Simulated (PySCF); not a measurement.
**NMR shielding calculation of C$_{4}$H$_{8}$GeNO$_{2}$ (charge +1)**

The run: NMR shielding calculation of C$_{4}$H$_{8}$GeNO$_{2}$, charge +1. Method and program: GIAO mPW1PW91/pcSseg-1 NMR shielding, non-relativistic, gas phase (PySCF 2.14.0).

The geometry comes from this level: GFN2-xTB. It belongs to a series of runs on one base structure; here: mPW1PW91/pcSseg-1; guess atom. Figures and captions count atoms from 1; the log counts them from 0 in places.

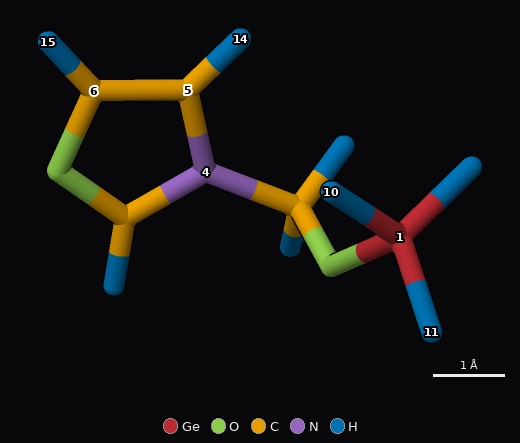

Fig. 1: The input geometry (stick view, seen at a tilt; atoms are numbered from 1 in the order of the input). Sticks mark near contacts. Bond lengths as drawn: C–C 1.36 Å, C–H 1.07 to 1.10 Å, C–N 1.32 to 1.48 Å, C–O 1.30 to 1.36 Å, Ge–H 1.48 to 1.51 Å and Ge–O 1.83 Å.

### The input
```
{"job": {"kind": "nmr", "xc": "mPW1PW91", "basis": "pcSseg-1", "pop": false, "scf": {"guess": "atom"}}, "charge": 1, "multiplicity": 1}
Ge     2.628148     0.424268     0.257139
O      1.382787    -0.908057     0.377973
C      0.384270    -1.199466    -0.500525
N     -0.820970    -0.425292    -0.144984
C     -1.178240     0.796700    -0.649513
C     -2.262170     1.194914     0.066459
O     -2.537207     0.246055     0.974262
C     -1.664765    -0.702659     0.832596
H      3.057984     0.420661    -1.177429
H      1.889988     1.691150     0.604877
H      3.568362    -0.074796     1.281791
H      0.621301    -0.954933    -1.544168
H      0.125297    -2.263240    -0.417396
H     -0.654156     1.271783    -1.455249
H     -2.881402     2.071221     0.025377
H     -1.666825    -1.579366     1.457376
```

The first line tells a small driver script what to run in PySCF; the rest is the geometry in Å.

Hardware: 1 CPU thread, shared host.

Launch command:
```bash
OMP_NUM_THREADS=1 python <driver script> task.json out
```

### Output
```
final grid: 134256 points
cycle   1  E = -2438.7851172631  dE =  2.961e+00  |g| = 1.045e+00  |ddm| = 3.893e+00
cycle   2  E = -2438.4884779458  dE =  2.966e-01  |g| = 1.591e+00  |ddm| = 1.936e+00
cycle   3  E = -2438.9767937241  dE = -4.883e-01  |g| = 2.491e-01  |ddm| = 1.432e+00
cycle   4  E = -2438.9883116978  dE = -1.152e-02  |g| = 7.798e-02  |ddm| = 2.171e-01
cycle   5  E = -2438.9892170447  dE = -9.053e-04  |g| = 3.309e-02  |ddm| = 6.035e-02
cycle   6  E = -2438.9894073226  dE = -1.903e-04  |g| = 8.470e-03  |ddm| = 2.208e-02
cycle   7  E = -2438.9894195319  dE = -1.221e-05  |g| = 3.426e-03  |ddm| = 7.411e-03
cycle   8  E = -2438.9894218472  dE = -2.315e-06  |g| = 7.801e-04  |ddm| = 2.631e-03
cycle   9  E = -2438.9894219681  dE = -1.209e-07  |g| = 2.981e-04  |ddm| = 6.912e-04
cycle  10  E = -2438.9894219811  dE = -1.300e-08  |g| = 6.147e-05  |ddm| = 2.108e-04
cycle  11  E = -2438.9894219817  dE = -6.098e-10  |g| = 3.923e-05  |ddm| = 7.402e-05
cycle  12  E = -2438.9894219820  dE = -3.110e-10  |g| = 1.055e-05  |ddm| = 3.048e-05
converged SCF energy = -2438.9894219820

GIAO shielding tensors (ppm)
atom      isotropic    diamagn.    paramagn.     s11        s22        s33       span
  0 Ge    1366.078    2758.103   -1392.025   1228.191   1295.139   1574.903    346.713
  1 O      274.397     402.271    -127.873    168.265    294.748    360.180    191.916
  2 C      103.281     241.823    -138.542     74.041    102.564    133.239     59.198
  3 N       16.976     335.772    -318.796   -105.427    -17.080    173.435    278.862
  4 C       54.978     253.293    -198.315    -31.284     62.212    134.005    165.289
  5 C       33.601     258.535    -224.934    -45.875     38.026    108.653    154.528
  6 O        0.307     394.447    -394.140   -168.377    -98.404    267.703    436.080
  7 C       26.684     254.771    -228.087    -29.504      7.394    102.163    131.667
  8 H       26.427      28.640      -2.212     20.280     22.240     36.762     16.482
  9 H       26.704      30.282      -3.578     19.256     24.639     36.217     16.961
 10 H       26.464      28.215      -1.750     19.092     22.128     38.173     19.081
 11 H       25.921      30.182      -4.262     22.267     25.628     29.866      7.599
 12 H       25.141      28.248      -3.108     20.594     24.620     30.208      9.614
 13 H       23.828      31.438      -7.609     21.054     23.866     26.565      5.511
 14 H       23.229      28.784      -5.556     20.003     24.252     25.431      5.429
 15 H       22.757      29.092      -6.334     18.764     23.478     26.030      7.266
```

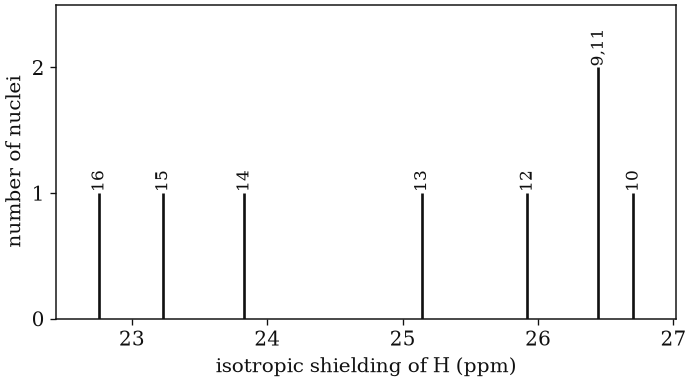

Fig. 2: Isotropic shieldings of the hydrogen nuclei in this fixed geometry, labelled by atom number; shielding grows to the right, so chemical shift grows to the left. The least shielded is H16 (22.8 ppm), the most shielded H10 (26.7 ppm).

### Results in brief

```json
{"quantity": "outcome", "value": "converged"}
{"quantity": "total energy", "value": "−2438.989422 hartree"}
{"quantity": "HOMO", "value": "−12.55 eV"}
{"quantity": "LUMO", "value": "−6.13 eV"}
{"quantity": "isotropic shielding, Ge", "value": "1366.1 ppm"}
{"quantity": "isotropic shielding, O", "value": "0.3 to 274.4 ppm"}
{"quantity": "isotropic shielding, C", "value": "26.7 to 103.3 ppm"}
{"quantity": "isotropic shielding, N", "value": "17.0 ppm"}
{"quantity": "isotropic shielding, H", "value": "22.8 to 26.7 ppm"}
{"quantity": "wall time", "value": "33 s"}
{"quantity": "peak memory", "value": "0.96 GiB"}
```

Settings chosen away from the usual ones: mPW1PW91/pcSseg-1; guess atom. Spin–orbit coupling is left out, which matters for the heavy atoms.

Hardware used: one thread of Intel Xeon Platinum 8488C. The machine was shared with other jobs.
